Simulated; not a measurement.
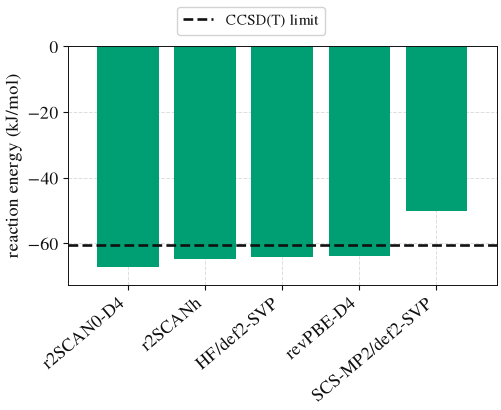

Electronic reaction energy of CH₅F₂NOSn (C[O][Sn]([NH2])([F])[F]) + H₂Se ([SeH2]) → SnNH₃SeF₂ ([NH2][Sn]([F])([F])[SeH]) + CH₄O (CO) (SMILES in brackets) at several levels (functionals in def2-TZVPP unless a basis is named), isolated molecules at PBE0-D4 triple-zeta geometries, minima by their frequencies, no zero-point or thermal terms. The line is frozen-core CCSD(T) at the basis limit (MP2 extrapolated from triple and quadruple zeta, plus CCSD(T) less MP2 in a smaller set). No dispersion term is added to r2SCANh. The distance of HF/def2-SVP and SCS-MP2/def2-SVP to the limit includes basis error. Core potentials past Kr. The limit lies 5.7 kJ/mol from CCSD(T)/def2-TZVPP, so the line itself is uncertain by a part of that.

### What do zero-point energy and temperature add?

Zero-point change 11.0 kJ/mol; at 298.15 K and 1 bar the CCSD(T) limit plus thermal terms gives an enthalpy of reaction of −51.0 and a free energy of −51.3 kJ/mol (harmonic PBE0-D4 modes, ideal gas).

### Give the values.

```
           level  kJ/mol  less CCSD(T) limit
      r2SCAN0-D4   −67.3                −6.7
         r2SCANh   −64.7                −4.1
     HF/def2-SVP   −64.2                −3.6
       revPBE-D4   −63.9                −3.3
SCS-MP2/def2-SVP   −50.2                10.4
   CCSD(T) limit   −60.6                 0.0
```

Note: no scalar relativity up to krypton; outer-core shells are correlated without core-valence functions, which makes the correlated values less sure; spin-orbit coupling is left out, and with Sn it can shift these values; one conformer of each flexible molecule.
